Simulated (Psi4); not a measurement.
# CH4BI (SMILES CBI) at M06-L/def2-SVPD (core potential)

Aim: the energy change on altering one bond length of CH4BI at M06-L/def2-SVPD (core potential), from 2 runs. 

The calculation is run with Psi4 1.11.

### Step 1. The system as given

The species is CH4BI (7 atoms), meant as a singlet with charge 0. SMILES: `CBI`. The shape is that of a PBE0-D4/def2-TZVP optimisation.

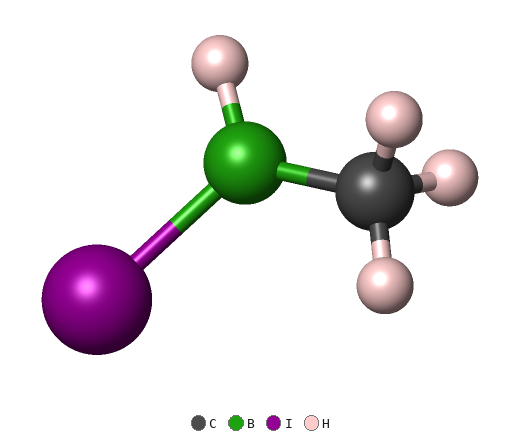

The structure, seen from a chosen angle (carbon dark grey, boron green, iodine purple, hydrogen pink).

### Step 2. Energy and forces at M06-L/def2-SVPD (core potential)

Input file input.in:

```
memory 1600 MB

molecule {
  0 1
  C     -0.639000     0.008700    -0.392400
  B      0.712300    -0.201900     0.327400
  I      1.548000     1.263000     1.618000
  H     -1.147000     0.948600    -0.180500
  H     -0.474800    -0.072100    -1.475000
  H     -1.308300    -0.825800    -0.147300
  H      1.370000    -1.188400     0.204200
  units angstrom
  symmetry c1
  no_reorient
  no_com
}

set globals {
  basis                def2-SVPD
  puream               true
  e_convergence        1e-09
  d_convergence        1e-08
  scf_type             pk
  dft_radial_points    99
  dft_spherical_points 590
}

result, w = gradient("m06-l", return_wfn=True)
print_variables()
```

Command:

```sh
$ psi4 -n 1 input.in input.out
```

input.out:

```text
[...]
    !!!  WARNING: ECP capability is in beta. Please check occupations closely.  !!!
[...]
  Running in c1 symmetry.
[...]
  Nuclear repulsion =   98.781457794691164
[...]
  Multiplicity = 1
[...]
  Nalpha       = 20
  Nbeta        = 20
[...]
    Number of basis functions: 107
[...]
   @RKS iter   1:  -362.63268909330026   -1.81856e+00   9.06177e-03 DIIS/ADIIS
[...]
   @RKS iter  13:  -363.19870906154682   -1.30740e-12   2.38689e-09 DIIS
[...]
    Orbital Energies [Eh]
    ---------------------
    Doubly Occupied:
       1A    -10.054561     2A     -6.763053     3A     -6.696284
       4A     -4.797829     5A     -4.791787     6A     -4.787136
       7A     -1.870503     8A     -1.869452     9A     -1.865852
      10A     -1.860794    11A     -1.860296    12A     -0.683326
      13A     -0.648100    14A     -0.441623    15A     -0.390778
      16A     -0.381103    17A     -0.334267    18A     -0.296864
      19A     -0.255225    20A     -0.230157
[...]
  @RKS Final Energy:  -363.19870906154682
   => Energetics <=
    Nuclear Repulsion Energy =             98.7814577946911641
    One-Electron Energy =                -800.5768100819200299
    Two-Electron Energy =                 371.9490777931929983
    DFT Exchange-Correlation Energy =     -33.3524345675109686
    Empirical Dispersion Energy =           0.0000000000000000
    VV10 Nonlocal Energy =                  0.0000000000000000
    Total Energy =                       -363.1987090615468219
[...]
 Multipole Moments:
 ------------------------------------------------------------------------------------
     Multipole            Electronic (a.u.)      Nuclear  (a.u.)        Total (a.u.)
 ------------------------------------------------------------------------------------
 L = 1.  Multiply by 2.5417464519 to convert [e a0] to [Debye]
 Dipole X            :        -70.0349080           69.6692890           -0.3656191
 Dipole Y            :        -55.8827367           55.7091262           -0.1736105
 Dipole Z            :        -72.3828668           72.0628161           -0.3200508
 Magnitude           :                                                    0.5159946
[...]
  -Total Gradient:
     Atom            X                  Y                   Z
    ------   -----------------  -----------------  -----------------
       1       -0.005560919754     0.001553006924    -0.002579233094
       2        0.002988589516    -0.000287924309     0.001694217537
       3       -0.001557190682    -0.002572326398    -0.002329437714
       4        0.002638857938    -0.003229913384    -0.000156237820
       5        0.000479408333     0.000191680441     0.002834841928
       6        0.002280450167     0.001852508557    -0.000000708810
       7       -0.001285686434     0.002489771405     0.000534932974
[...]
```

It took 67 s on 1 thread of AMD EPYC 7R43 (Zen 3), shared host; peak memory 0.62 GiB.

### Step 3. The distorted shape

Input file ch4bi.inp:

```
memory 1.6 GB

molecule geom {
  0 1
  C
  B 1 r2
  I 2 r3 1 a3
  H 1 r4 2 a4 3 d4
  H 1 r5 4 a5 2 d5
  H 1 r6 4 a6 5 d6
  H 2 r7 1 a7 4 d7

  r2 = 2.0091
  r3 = 2.12367
  a3 = 122.21673
  r4 = 1.08921
  a4 = 115.77112
  d4 = -1.19269
  r5 = 1.097959
  a5 = 108.97017
  d5 = -122.67568
  r6 = 1.097464
  a6 = 109.1639
  d6 = -113.91851
  r7 = 1.192028
  a7 = 123.16595
  d7 = 179.03058
  symmetry c1
  no_reorient
  no_com
}

set {
  basis def2-SVPD
  puream true
  e_convergence 1e-09
  d_convergence 1e-08
  scf_type pk
  dft_radial_points 99
  dft_spherical_points 590
}

gradient("m06-l")
```

Command:

```sh
$ psi4 -n 1 ch4bi.inp ch4bi.out
```

ch4bi.out (excerpt; [...] marks lines left out):

```text
[...]
    !!!  WARNING: ECP capability is in beta. Please check occupations closely.  !!!
[...]
  Running in c1 symmetry.
[...]
  Nuclear repulsion =   91.813622270275786
[...]
  Multiplicity = 1
[...]
  Nalpha       = 20
  Nbeta        = 20
[...]
    Number of basis functions: 107
[...]
   @RKS iter   1:  -362.60920786818463   -2.06780e+00   8.85956e-03 ADIIS/DIIS
[...]
   @RKS iter  13:  -363.14609588579475   -3.41061e-12   4.48989e-09 DIIS
[...]
  @RKS Final Energy:  -363.14609588579475
   => Energetics <=
    Nuclear Repulsion Energy =             91.8136222702757863
    One-Electron Energy =                -786.4625628714723007
    Two-Electron Energy =                 364.7311888975931993
    DFT Exchange-Correlation Energy =     -33.2283441821914352
    Empirical Dispersion Energy =           0.0000000000000000
    VV10 Nonlocal Energy =                  0.0000000000000000
    Total Energy =                       -363.1460958857947503
[...]
 Multipole Moments:
 ------------------------------------------------------------------------------------
     Multipole            Electronic (a.u.)      Nuclear  (a.u.)        Total (a.u.)
 ------------------------------------------------------------------------------------
 L = 1.  Multiply by 2.5417464519 to convert [e a0] to [Debye]
 Dipole X            :          0.0201753           -0.0219947           -0.0018194
 Dipole Y            :        -28.6010180           28.6841499            0.0831319
 Dipole Z            :         37.0710190          -37.1466869           -0.0756678
 Magnitude           :                                                    0.1124270
[...]
  -Total Gradient:
     Atom            X                  Y                   Z
    ------   -----------------  -----------------  -----------------
       1        0.000684804073    -0.010199647421    -0.069022715354
       2       -0.000080569447     0.008018818646     0.072940246972
       3       -0.000022358525    -0.002390121894     0.005179619180
       4       -0.000248879441     0.006412425041    -0.004953808656
       5        0.003109018722     0.001054142945    -0.004030664865
       6       -0.003415491281     0.000857518402    -0.004094285638
       7       -0.000023478818    -0.003790158042     0.003988794139
[...]
```

Run time: 63 s. Hardware: 1 thread of AMD EPYC 7R43 (Zen 3), shared host; peak memory 0.62 GiB.

### Step 4. Outcome

At M06-L/def2-SVPD (core potential):

| quantity | value |
| --- | --- |
| first shape: total energy | -363.19871 Eh |
| first shape: dipole moment | 1.31 D |
| first shape: HOMO energy | -6.26 eV |
| first shape: LUMO energy | -2.07 eV |
| first shape: HOMO–LUMO gap | 4.19 eV |
| first shape: largest force on an atom | 0.325 eV/Å |
| distorted shape: total energy | -363.14610 Eh |
| distorted shape: dipole moment | 0.29 D |
| distorted shape: HOMO energy | -6.34 eV |
| distorted shape: LUMO energy | -2.50 eV |
| distorted shape: HOMO–LUMO gap | 3.84 eV |
| distorted shape: largest force on an atom | 3.773 eV/Å |
| energy change with the C1–B2 bond stretched from 1.545 to 2.009 Å | 1.432 eV |

What this shows: With the C1–B2 bond stretched from 1.545 to 2.009 Å the energy rises by 1.43 eV (33 kcal/mol). The first shape isn't relaxed at this level, so the change isn't measured from a minimum. The largest force (first shape) is 0.33 eV/Å: the shape isn't a stationary point for this species at this level.
